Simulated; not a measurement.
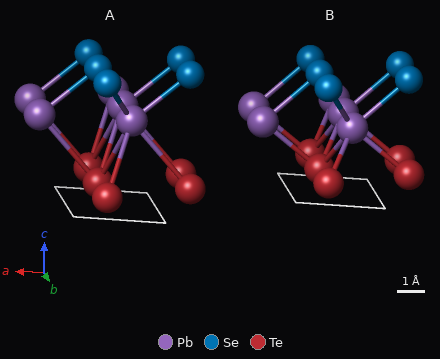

Two geometries of a slab of composition TePbSe, drawn at one scale. One is the start of a relaxation, the other its converged end. The picture is a ball-and-stick view of the 1 × 2 repeat of the cell, outlined in the plane, without the vacuum, seen from a free direction.

The calculation used DFT, PBE, plane waves, PAW. Set-up: plane-wave cutoff 420 eV; k-point mesh 12 × 12 × 1; occupations fermi dirac; smearing width 0.02 eV; no spin polarisation; cell and atoms relaxed; force threshold 0.005 eV/Å.

Which geometry has the lower energy?

Structure A is the relaxed one. The Te atom moves most relative to the cell and the layer's centre: 0.52 Å along the normal (−c). By element the largest moves are Te 0.52 Å, Pb 0.30 Å, Se 0.22 Å. In the plane the drawn cell goes a 3.709 → 3.829 Å (+3.2 %), b 7.419 → 7.657 Å (+3.2 %). Among the contacts that change: Pb–Te 2.805 → 3.434 Å. Bond angles that change, for instance: Te–Pb–Te 82.8° → 67.8°, Pb–Te–Pb 82.8° → 67.8°, Se–Pb–Te 80.4° → 88.0°. After 7 accepted moves (9 points after the start) the energy has fallen by 1.210 eV per cell of the calculation. The largest force component goes from 3.5 to 0.003 eV/Å. The line search rejected the trial step at point 6 of the run. The SCF was repeated once at an unchanged geometry on a basis and grid sized afresh for the cell, which shifted the energy by 0.6 meV per cell of the calculation at most. The program noted that it reset the height of the cell. Cost: 42 s on 4 threads of Arm Neoverse V2, with other jobs on the host, peak memory 0.74 GiB.
